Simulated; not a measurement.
## Ga2S3 (alpha (ferroelectric) quintuple layer): the gap up the ladder of methods

Aim: the gap of Ga2S3 (alpha (ferroelectric) quintuple layer) at several levels of theory on one structure, with the time that each takes.

Main program and level: unnamed code; density functionals, hybrids and G0W0, plane waves, PAW.

## 1. The starting structure

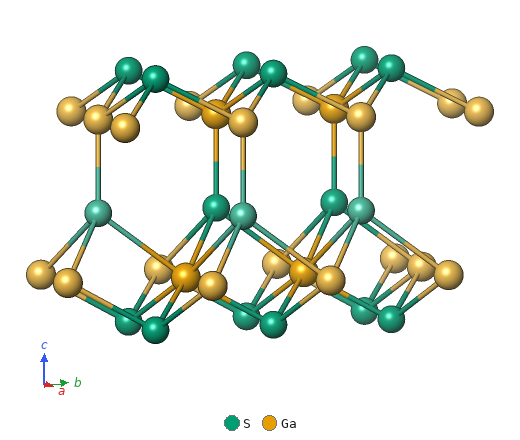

The cell as given, from the side, with the c axis up (sulfur teal, gallium orange). 1×2×1 cells are drawn. Some periodic images of atoms are drawn too.

The cell holds 5 atoms: 3 S and 2 Ga. Its edges and angles: a = 3.646 Å, b = 3.646 Å, c = 35.100 Å, α = 90.0°, β = 90.0°, γ = 120.0°. Vacuum lies along c.

The structure was relaxed with PBE. The runs that relaxed it are not among those shown. The Coulomb interaction is cut off across the vacuum.

## 2. PBE on the 6×6×1 mesh

The cheap functional maps the bands first; the places of the edges decide which points the dearer methods must see.

This step: DFT, PBE, plane waves, PAW; PAW set soft_1.

input.yaml

```yaml
crystal:
  lattice:
    - [3.6458057, 0.0, 0.0]
    - [-1.82290285, 3.1573603534, 0.0]
    - [0.0, 0.0, 35.1]
  atoms:
    - { symbol: S, position: [0.0, 0.0, 0.5847783428] }
    - { symbol: Ga, position: [0.3333333333, 0.6666666667, 0.5548184617] }
    - { symbol: S, position: [0.3333333333, 0.6666666667, 0.4916661319] }
    - { symbol: Ga, position: [0.6666666667, 0.3333333333, 0.4476090537] }
    - { symbol: S, position: [0.0, 0.0, 0.4152216572] }
  periodic: [true, true, false]
kpoints:
  mp_grid: { grid: [6, 6, 1] }
  band_path:
    path:
      - [0, 0, 0]
      - [0.5, 0, 0]
      - [0.3333333333333, 0.3333333333333, 0]
      - [0, 0, 0]
    npoints: 10
hamiltonian:
  xc: pbe
  pseudopotentials: { kind: paw, paw: { folder: soft_1 } }
scf:
  occupations: { method: fermi_dirac, width: 0.02 }
  n_extra_bands: 5
output:
  eigenvalues: true
  write_density: true
  write_potential: true
  elf: true
  volumetric_format: npy
```

On the command line:

```
> dft run input.yaml --threads 4 --pin off --max-ram 17510MiB --backend cpu --events-out ev --progress --plain --runs-dir out
```

Numbers of over 12 decimals in the logs are rounded to 6 here.

Log:

```text
scf.n_extra_bands = 5 over 22 filled bands (N_el = 44.0): the run solves 27 bands
Engine: dft, aarch64-unknown-linux-gnu
Pseudopotentials: kind: paw
Pseudopotential: S, paw, valence charge 6, recommended cutoff 420 eV (normal), soft_1/S.paw
Pseudopotential: Ga, paw, valence charge 13, recommended cutoff 420 eV (normal), soft_1/Ga.paw
Functional definition: PBE
  parameter kappa = 0.804
  parameter beta = 0.066725
  exchange = pbe_x(kappa = kappa, mu = beta*pi^2/3)
  correlation = pbe_c(beta = beta)
Crystal: 5 atoms, lattice volume = 404.040 Å³
Basis set: ecut = 420 eV, 7797 PW (Γ)
Bands: 27, of which v1, the nominal top of the filled ones, is band 22 counted from 1 (21 counted from 0)
Symmetry: 6 space group operations
Space group: P3m1 (ITA 156), of the structure as read, at distance tolerance 7.4e-5 Å
k-points: 7 of 36 (time reversal used)
Non-local potential: S, projectors of the file, l = 0: 2, l = 1: 2, l = 2: 1
Non-local potential: Ga, projectors of the file, l = 0: 2, l = 1: 2, l = 2: 3, l = 3: 1
PAW form: soft (Blöchl's): semilocal exchange-correlation on the pseudo side does not see the compensation charge
PAW one-centre angular grid: S, 110 points (default); XC on 64 Gauss nodes
PAW one-centre angular grid: Ga, 590 points (default); XC on 64 Gauss nodes
Initial density: superposition of atomic densities (neutral atoms: chi_scale 0, normalization atom)
Initial wavefunctions: pseudopotential atomic-orbital guess
Functional: x = pbe(κ = 0.804, μ = 0.219515), c = pbe(β = 0.066725)
SCF iter   1: F=—  HF=-10276.095305 eV  |F-HF|=—  |Δ(HF+E_count)|=         —  Δρ=2.53e-2  dr2=3.52e0  ethr=3.10e-3  ⟨swp⟩=14.9  Hψ=1512  notcnv=0
preconditioner: auto → Resta (q_TF=auto, 1.885 Å⁻¹)  ε∞=1.9  [insulator: Δε(μ)=2.481 eV  Ē_g=13.289 eV  σ=0.020 eV  W_gap=1.00  n_scr=20 (ndim 8)  ℏωp=12.3 eV  f_vac=0.721  D(μ)=0.00/eV (n_scr^D=0)  ε∞_Penn≈1.9  vacuum switching on, ρ_ref=1.3e-2 e/Å³]
SCF iter   2: F=—  HF=-10275.443927 eV  |F-HF|=—  |Δ(HF+E_count)|=   6.51e-1  Δρ=1.27e-2  dr2=2.40e0  ethr=3.10e-3  ⟨swp⟩=5.1  Hψ=532  notcnv=0  defer=7
SCF iter   3: F=—  HF=-10275.465162 eV  |F-HF|=—  |Δ(HF+E_count)|=   2.12e-2  Δρ=9.41e-3  dr2=2.14e0  ethr=3.10e-3  ⟨swp⟩=4.4  Hψ=350  notcnv=0  defer=6
SCF iter   4: F=—  HF=-10275.246593 eV  |F-HF|=—  |Δ(HF+E_count)|=   2.19e-1  Δρ=4.46e-3  dr2=7.69e-2  ethr=3.10e-3  ⟨swp⟩=3.4  Hψ=305  notcnv=0  defer=7
SCF iter   5: F=—  HF=-10275.242295 eV  |F-HF|=—  |Δ(HF+E_count)|=   4.30e-3  Δρ=1.08e-3  dr2=8.22e-3  ethr=1.75e-4  ⟨swp⟩=4.4  Hψ=447  notcnv=0  defer=7
SCF iter   6: F=—  HF=-10275.242104 eV  |F-HF|=—  |Δ(HF+E_count)|=   1.91e-4  Δρ=3.40e-4  dr2=1.44e-3  ethr=1.87e-5  ⟨swp⟩=4.9  Hψ=434  notcnv=0  defer=7
SCF iter   7: F=—  HF=-10275.241940 eV  |F-HF|=—  |Δ(HF+E_count)|=   1.64e-4  Δρ=1.45e-4  dr2=6.64e-5  ethr=3.28e-6  ⟨swp⟩=3.3  Hψ=350  notcnv=0  defer=7
SCF iter   8: F=—  HF=-10275.242007 eV  |F-HF|=—  |Δ(HF+E_count)|=   6.74e-5  Δρ=3.82e-5  dr2=1.94e-5  ethr=1.51e-7  ⟨swp⟩=3.4  Hψ=470  notcnv=0  defer=7
SCF iter   9: F=—  HF=-10275.242009 eV  |F-HF|=—  |Δ(HF+E_count)|=   1.96e-6  Δρ=1.63e-5  dr2=1.45e-6  ethr=4.40e-8  ⟨swp⟩=2.1  Hψ=354  notcnv=0  defer=7
SCF iter  10: F=—  HF=-10275.242010 eV  |F-HF|=—  |Δ(HF+E_count)|=   8.28e-7  Δρ=6.59e-6  dr2=2.16e-7  ethr=3.29e-9  ⟨swp⟩=3.0  Hψ=429  notcnv=0  defer=7
SCF iter  11: F=-10275.242010 eV  HF=-10275.242010 eV  |F-HF|=3.87e-9  |Δ(HF+E_count)|=   9.31e-8  Δρ=1.43e-6  dr2=1.60e-8  ethr=2.27e-10  ⟨swp⟩=16.9  Hψ=970  notcnv=0
SCF 1 converged in 11 iterations: F = -10275.242010 eV  dr2 = 1.60e-8
[...]
NSCF: frozen V_eff on 31 k-points
WARN: The output density's exchange-correlation potential varies sharply where the density is thin. Do not read a vacuum level from v_tot or v_xc, or from such a field of the output density. On a cell that repeats whose density bears no net charge and no dipole along the vacuum's axis use v_es (v_loc + v_h of the components); under efield.dipole_correction with no amplitude use v_es + v_field, which holds any externa [...]
SCF converged after 11 iterations
Free energy (F): -10275.242010 eV
Harris-Foulkes:  -10275.242010 eV  (|F-HF|=3.87e-9)
Internal energy: -10275.242010 eV  (E = F + TS)
E sigma→0 (E₀):  -10275.242010 eV
Fermi energy:    -5.279581 eV
--- Per-component energies (eV) ---
  E_band       = -684.335845
  E_kinetic    = 537.954787
  E_local      = -98898.530027  (includes V_loc(G=0)·N_el)
  E_nonlocal   = -78.545577
  E_hartree    = 49482.721977
  E_xc         = -390.831538
  E_vxc        = -356.891634  (∫ρ·V_xc dr)
  E_paw        = -5814.806681  (= ΣΔE_a)
  E_vpaw       = -853.771655  (= ΣTr[D̂ρ^β])
  E_aug_tail   = -0.000422  (compensation charges beyond the density's cutoff)
  E_ewald      = 44886.795469
  E_smearing   = -0.000000  (= −TS)
  E_closure    = -0.000000  (closes the sum)
  Σ components = -10275.242010   (vs F -10275.242010, Δ=0.00e0)
--- Band table (eV; the first three rows and the last of 7) ---
  k-point 0: bands = [... 18 lower, -6.4486, -6.4486, -6.3178, -6.3178, -4.4746, -3.2067, -1.6441 (-1.6441°), -1.1248, ... 1 higher]
  k-point 1: bands = [... 18 lower, -7.2608, -7.1446, -6.8269, -6.1204, -3.5697, -2.7254, -1.8003 (-1.8003°), -0.8297, ... 1 higher]
  k-point 2: bands = [... 18 lower, -7.9891, -7.8760, -6.9382, -6.2622, -3.9867, -3.4186, -2.3134, -0.6630, ... 1 higher]
  k-point 6: bands = [... 18 lower, -8.7531, -8.4566, -7.9700, -6.4649, -3.5364, -2.8322, -1.3622, -0.3731, ... 1 higher]
  ° read free of the cell's end (the report's vacuum.weakly_bound_levels)
```

Wall time 7 s (4 threads of Arm Neoverse V2, shared host); peak memory 0.63 GiB; 26 s of CPU time.

Numbers from this step:

* filled bands: 22
* gap: 1.646 eV
* valence top at: k = (0.150, 0.000, 0.000)
* conduction bottom at: Γ
* least direct gap: 1.843 eV
* cell height: 35.1 Å
* thickness between outer atoms: 5.951 Å
* ionisation potential (top face): 5.426 eV
* electron affinity (top face): 3.780 eV

The gap is indirect, with the least direct gap 0.20 eV higher.

## 3. PBE+SOC on the 9×9×1 mesh

The many-body steps leave out spin-orbit coupling, so its effect is taken from a two-component run, with twice the bands.

This step: DFT, PBE with spin-orbit coupling, plane waves, PAW; PAW set soft_1.

Changes to input.yaml since step 2:

```diff
@@ -13,3 +13,3 @@
 kpoints:
-  mp_grid: { grid: [6, 6, 1] }
+  mp_grid: { grid: [9, 9, 1] }
   band_path:
@@ -23,11 +23,10 @@
   xc: pbe
-  pseudopotentials: { kind: paw, paw: { folder: soft_1 } }
+  pseudopotentials: { kind: paw_fr, paw: { folder: soft_1 } }
 scf:
-  occupations: { method: fermi_dirac, width: 0.02 }
-  n_extra_bands: 5
+  occupations: { method: fixed }
+  n_extra_bands: 10
+magnetization:
+  noncollinear: true
+  spin_orbit: true
 output:
   eigenvalues: true
-  write_density: true
-  write_potential: true
-  elf: true
-  volumetric_format: npy
```

Log:

```text
[...]
non-collinear run that drives no moment, with spin-orbit: no starting moment large enough to seed its density (crystal.atoms[].spin), no starting occupations that ask for one, no magnetisation constraint and no magnetic field, so the semilocal B_xc is pinned to zero
Crystal: 5 atoms, lattice volume = 404.040 Å³
Basis set: ecut = 420 eV, 7797 PW (Γ)
Bands: 54, of which v1, the nominal top of the filled ones, is band 44 counted from 1 (43 counted from 0)
Symmetry: 6 space group operations + 6 with time reversal
[...]
k-points: 12 of 81 (time reversal used)
Projection manifold: j_resolved (fully-relativistic pseudo-atomic orbitals)
[...]
site 1: m = (+0.0000, +0.0000, +0.0000) μB, |m| = 0.0000 μB  (R = 0.91 Å)
  site 2: m = (+0.0000, +0.0000, +0.0000) μB, |m| = 0.0000 μB  (R = 0.91 Å)
  site 3: m = (+0.0000, +0.0000, +0.0000) μB, |m| = 0.0000 μB  (R = 0.99 Å)
  site 4: m = (+0.0000, +0.0000, +0.0000) μB, |m| = 0.0000 μB  (R = 0.99 Å)
Free energy (F): -10275.426077 eV
[...]
Internal energy: -10275.426077 eV  (E = F + TS)
E sigma→0 (E₀):  -10275.426077 eV
Fermi energy:    -6.140944 eV
[...]
--- Band table (eV; the first three rows and the last of 12) ---
  k-point 0: bands = [... 40 lower, -6.3494, -6.3494, -6.2914, -6.2914, -4.4767, -4.4767, -3.2089, -3.2089, ... 6 higher]
  k-point 1: bands = [... 40 lower, -6.6058, -6.5924, -6.1411, -6.1409, -3.8858, -3.8800, -2.7759, -2.7558, ... 6 higher]
  k-point 2: bands = [... 40 lower, -6.9189, -6.8951, -6.1502, -6.1501, -3.5587, -3.5520, -2.9125, -2.9047, ... 6 higher]
  k-point 11: bands = [... 40 lower, -7.9829, -7.9624, -6.4748, -6.4607, -3.5420, -3.5355, -2.8441, -2.8248, ... 6 higher]
  ° read free of the cell's end (the report's vacuum.weakly_bound_levels)
[key lines of the parts left out:]
SCF converged after 11 iterations
Magnetization: |M| = 0.0000 μB,  M = (+0.0000, +0.0000, +0.0000) μB
```

Run time: 62 s. Hardware: 4 threads; peak memory 1.9 GiB; 4 min of CPU time.

Numbers from this step:

* filled bands: 44
* gap: 1.646 eV
* valence top at: k = (0.150, 0.000, 0.000)
* conduction bottom at: Γ
* least direct gap: 1.815 eV
* cell height: 35.1 Å
* thickness between outer atoms: 5.951 Å
* ionisation potential (top face): 5.428 eV
* electron affinity (top face): 3.782 eV

The gap is that of PBE.

## 4. r2SCAN on the 9×9×1 mesh

The meta-GGA depends on the orbitals through the kinetic-energy density, which usually opens the gap somewhat.

This step: DFT, r2SCAN, plane waves, PAW; PAW set soft_1.

input.yaml, the sections that differ from step 3:

```yaml
kpoints:
  mp_grid: { grid: [9, 9, 1] }
  band_path:
    path:
      - [0.0, 0.0, 0.0]
      - [0.5, 0.0, 0.0]
      - [0.3333333333, 0.3333333333, 0.0]
      - [0.15, 0.0, 0.0]
    npoints: 1
hamiltonian:
  xc: r2scan
  pseudopotentials: { kind: paw, paw: { folder: soft_1 } }
scf:
  occupations: { method: fixed }
  n_extra_bands: 5
# crystal, output: as in step 3
# magnetization: removed
```

Log:

```text
[...]
Crystal: 5 atoms, lattice volume = 404.040 Å³
Basis set: ecut = 500 eV, 10363 PW (Γ), exchange–correlation on 108×108×1024 points (64 copies of the dense FFT grid, shifted against one another)
Bands: 27, of which v1, the nominal top of the filled ones, is band 22 counted from 1 (21 counted from 0)
Symmetry: 6 space group operations
[...]
k-points: 12 of 81 (time reversal used)
[...]
k-point 1: bands = [... 18 lower, -7.3767, -7.1816, -6.9080, -6.4448, -3.7410, -2.5531 (-2.5531°), -1.5187 (-1.5187°), -0.8011, ... 1 higher]
  k-point 2: bands = [... 18 lower, -7.8930, -7.7498, -7.1999, -6.4546, -3.4609, -2.7756, -1.8116 (-1.8116°), -0.4142, ... 1 higher]
  k-point 11: bands = [... 18 lower, -9.1295, -8.8515, -8.3053, -6.7524, -3.5154, -2.7342, -1.2424, -0.2024, ... 1 higher]
  ° read free of the cell's end (the report's vacuum.weakly_bound_levels)
[key lines of the parts left out:]
SCF converged after 10 iterations
Free energy (F): -10301.606592 eV
Fermi energy:    -6.444813 eV
```

Run time: 12 s. Hardware: 4 threads; peak memory 1.2 GiB; 43 s of CPU time.

This step gave:

```
gap                             : 2.108 eV
valence top at                  : k = (0.150, 0.000, 0.000)
conduction bottom at            : Γ
least direct gap                : 2.323 eV
ionisation potential (top face) : 5.652 eV
electron affinity (top face)    : 3.545 eV
```

The gap stands +0.46 eV against PBE.

## 5. HSE06 on the 6×6×1 mesh

HSE06 mixes in a quarter of exact exchange at short range. Exchange couples all pairs of k points, which makes a full band path dear, so levels are read on the mesh and at chosen points.

This step: DFT, HSE06, plane waves, PAW; PAW set soft_1.

Changes to input.yaml since step 4:

```diff
@@ -13,3 +13,3 @@
 kpoints:
-  mp_grid: { grid: [9, 9, 1] }
+  mp_grid: { grid: [6, 6, 1] }
   band_path:
@@ -22,3 +22,3 @@
 hamiltonian:
-  xc: r2scan
+  xc: hse06
   pseudopotentials: { kind: paw, paw: { folder: soft_1 } }
@@ -27,2 +27,3 @@
   n_extra_bands: 5
+  convergence: { dr2_threshold: 1.0e-10 }
 output:
```

Log:

```text
[...]
davidson cushion auto → on  (no smearing: the cushion is to keep the highest requested band from converging to the state above it; pin scf.eigensolver.cushion to override)
Crystal: 5 atoms, lattice volume = 404.040 Å³
Basis set: ecut = 420 eV, 7797 PW (Γ)
Bands: 27, of which v1, the nominal top of the filled ones, is band 22 counted from 1 (21 counted from 0)
Symmetry: 6 space group operations
[...]
k-points: 7 of 36 (time reversal used)
[...]
k-point 0: bands = [... 18 lower, -7.0930, -7.0930, -6.9837, -6.9837, -4.1607, -2.7507, -1.3284, -1.0407, ... 1 higher]
  k-point 1: bands = [... 18 lower, -7.9687, -7.8582, -7.5270, -6.7603, -3.2019, -2.2862, -1.4620, -0.6475, ... 1 higher]
  k-point 2: bands = [... 18 lower, -8.8118, -8.6538, -7.6321, -6.9219, -3.6935, -3.0587, -2.0086, -0.2874, ... 1 higher]
  k-point 6: bands = [... 18 lower, -9.6389, -9.3729, -8.7004, -7.1480, -3.2565, -2.3958, -0.9253, 0.0272, ... 1 higher]
  the weakly bound empty levels are not read free of the cell's end (exact_exchange)
[key lines of the parts left out:]
Free energy (F): -10277.978494 eV
Fermi energy:    -6.760296 eV
```

Run time: 1.8 min. Hardware: 4 threads; peak memory 5.6 GiB; 6.7 min of CPU time.

This step gave:

| Property | Result |
| --- | --- |
| gap | 2.599 eV |
| valence top at | k = (0.150, 0.000, 0.000) |
| conduction bottom at | Γ |
| least direct gap | 2.823 eV |
| ionisation potential (top face) | 5.957 eV |
| electron affinity (top face) | 3.358 eV |

The gap stands +0.95 eV against PBE.

## 6. PBE0 on the 6×6×1 mesh

PBE0 keeps its quarter of exact exchange at all distances, which suits crystals with ε∞ near 4 best.

This step: DFT, PBE0, plane waves, PAW; PAW set soft_1.

Changes to input.yaml since step 5:

```diff
@@ -22,3 +22,3 @@
 hamiltonian:
-  xc: hse06
+  xc: pbe0
   pseudopotentials: { kind: paw, paw: { folder: soft_1 } }
@@ -27,4 +27,7 @@
   n_extra_bands: 5
-  convergence: { dr2_threshold: 1.0e-10 }
 output:
   eigenvalues: true
+  write_density: true
+  write_potential: true
+  elf: true
+  volumetric_format: npy
```

Log:

```text
[...]
Crystal: 5 atoms, lattice volume = 404.040 Å³
Basis set: ecut = 420 eV, 7797 PW (Γ)
Bands: 27, of which v1, the nominal top of the filled ones, is band 22 counted from 1 (21 counted from 0)
Symmetry: 6 space group operations
[...]
k-points: 7 of 36 (time reversal used)
[...]
k-point 0: bands = [... 18 lower, -7.4620, -7.4620, -7.3434, -7.3434, -3.8433, -2.4215, -1.0316, -0.8106, ... 1 higher]
  k-point 1: bands = [... 18 lower, -8.3462, -8.2322, -7.9060, -7.1224, -2.8645, -1.9389, -1.1177, -0.4409, ... 1 higher]
  k-point 2: bands = [... 18 lower, -9.1986, -9.0345, -8.0137, -7.2894, -3.3589, -2.7112, -1.6565, 0.0565, ... 1 higher]
  k-point 6: bands = [... 18 lower, -10.0412, -9.7726, -9.0828, -7.5268, -2.9108, -2.0382, -0.5531, 0.3921, ... 1 higher]
  the weakly bound empty levels are not read free of the cell's end (exact_exchange)
[key lines of the parts left out:]
Free energy (F): -10278.626018 eV
Fermi energy:    -7.122390 eV
```

It took 1.7 min on 4 threads; peak memory 5.6 GiB.

Numbers from this step:

| Property | Result |
| --- | --- |
| gap | 3.278 eV |
| valence top at | k = (0.150, 0.000, 0.000) |
| conduction bottom at | Γ |
| least direct gap | 3.500 eV |
| ionisation potential (top face) | 6.311 eV |
| electron affinity (top face) | 3.033 eV |

The gap stands +1.63 eV against PBE.

[end of part 1 of 2]

[Paths, hosts, dates, memory and timing lines, banners, echoed tables and standing remarks are left out of the program output.]

[Logs are printed without paths, hosts, clocks, repeated set-up lines and the standing remarks that a program may print on its own settings, such as how far it seeks lower states.]

[Runs of the session that timed out or met a known fault of the program may be left out.]

[Cells called generated may have been cut or substituted from an entry of the Crystallography Open Database or the Materials Project.]

[Hosts, paths, dates, database ids (printed as entryN), source tags and the programs' standing remarks are cut or masked in the printed files.]
